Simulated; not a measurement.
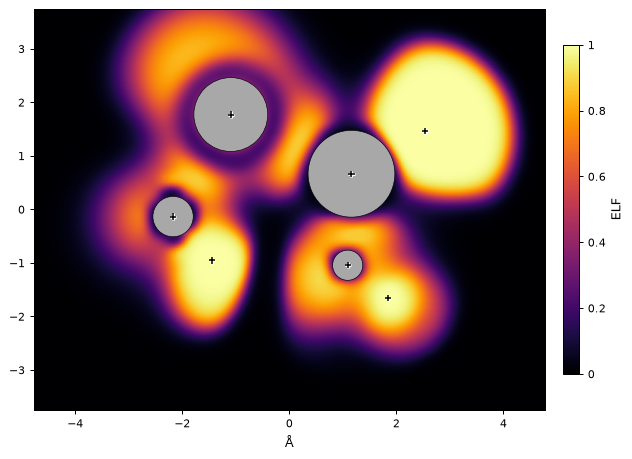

The ELF on a plane through atoms (crosses mark nuclei in the plane; grey discs cover the cores).

Method: isolated molecule in a Gaussian basis; Kohn-Sham density functional theory, functional PBE0.

Candidates:
A. BH₆SbSi₂ (SMILES B1[SiH2][SbH][SiH2]1)
B. CH₅AlOTe (SMILES C[Te][AlH][OH])
C. BFGeHS (SMILES FB[S]#[Ge]) (doublet)

Question: Which system is this?

Answer: Candidate B: CH₅AlOTe on the plane of atoms C1, Te4 and Al2, which holds C, Al, O, Te and H. Al–O (1.71 Å): the ELF peaks at about 0.90 in the valence shell of O, 0.6 Å from its nucleus, and is about 0.45 at the midpoint. C–Te (2.19 Å): the ELF peaks at about 0.90 between the atoms, as expected for a shared electron pair.

Time and hardware: 3 timed runs behind this (inputs of 5 to 10 atoms) took 5.7 to 13 s of wall time each, on 1 to 2 threads of Intel Xeon 6975P-C (Granite Rapids). The hosts were shared with other jobs. The program was a development build.
